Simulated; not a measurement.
## Single-point calculation of Au

- system: Au (slab, 4 atoms in the cell)
- method: DFT, PBEsol, paw_fr, spin-orbit coupling

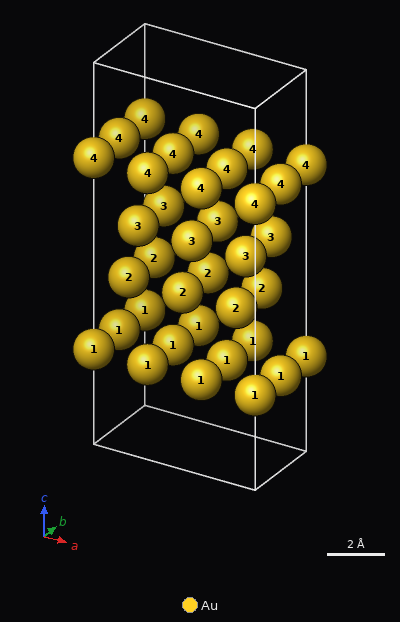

*The input geometry (spheres-only view of the 3 × 2 repeat of the cell, with the vacuum cut short, seen slightly off an axis; atoms are numbered from 1 in the order of the input).*

Input file
```yaml
crystal:
  lattice:
    - [2.8875949632, 0.0, 0.0]
    - [-1.4437974816, 2.500730594, 0.0]
    - [0.0, 0.0, 23.0731]
  atoms:
    - { symbol: Au, position: [0.0, 0.0, 0.3471500565] }
    - { symbol: Au, position: [0.3333333333, 0.6666666667, 0.4495613423] }
    - { symbol: Au, position: [0.6666666667, 0.3333333333, 0.5504386585] }
    - { symbol: Au, position: [0.0, 0.0, 0.652849942] }
kpoints:
  mp_grid: { grid: [14, 14, 1] }
scf:
  occupations: { method: fermi_dirac, width: 0.3 }
  n_extra_bands: 0
  max_iter: 60
hamiltonian:
  xc: pbesol
  pseudopotentials: { kind: paw_fr }
output:
  forces: true
  stress: true
  eigenvalues: true
efield:
  axis: 3
  amplitude: 0
  dipole_correction: true
magnetization:
  noncollinear: true
  spin_orbit: true
```

Hardware: 1 thread of Intel Xeon (Granite Rapids), 64 GiB of memory available, shared host.

Launched with:
```bash
dft run input.yaml --threads 1 --pin off --max-ram 3584MiB --backend cpu --events-out ev --progress --plain --runs-dir out
```

The program's output
```
Error: inconsistent input (scf.n_extra_bands, scf.occupations.method): n_bands = 76 leaves no empty band above the 76 bands that the deck's 76 electrons occupy (under non-collinear spin a band holds one electron), and the occupations search for the Fermi level (a smearing at a finite width, or tetrahedra): a level found among occupied bands alone can fill a metal as an insulator; raise scf.n_extra_bands until at least 77 bands are solved (omitted, it auto-derives to 102) (see scf.n_extra_bands in the input reference)
```

Outcome

```tsv
quantity	value
outcome	refused by the program
```

A setting was made wrong on purpose: too few bands (`scf.n_extra_bands` and `scf.occupations`). Smearing needs empty bands above the Fermi level. The program refused the input: “inconsistent input (scf.n_extra_bands, scf.occupations.method): n_bands = 76 leaves no empty band above the 76 bands that the deck's 76 electrons occupy (under non-collinear spin a band holds one electron), and the occupations search for the Fermi level (a smearing at a finite width, or tetrahedra): a level found among occupied bands alone can fill a metal as an insulator …”

Cost: the run behind this (4 atoms in its input) lasted 0.21 s of wall time on one thread of Intel Xeon 6975P-C (Granite Rapids). The machine was shared, so the time is rough. The program was a development build.
